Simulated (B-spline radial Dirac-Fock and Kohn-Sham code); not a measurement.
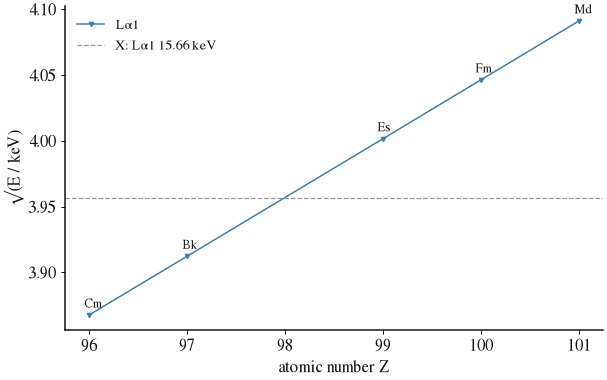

A Moseley plot: square roots of X-ray line energies of free neutral atoms against atomic number. Level of theory: Dirac–Fock ΔSCF (average of configuration, Fermi nucleus, Breit and QED terms, no correlation); calculated with a radial B-spline solver.

**The dashed line marks the Lα1 energy of an element X that is left out of the plot. Which element is it?**

Californium, Z = 98: Lα1 = 15.66 keV falls between Bk (15.30 keV) and Es (16.01 keV), and √E is nearly linear in Z.
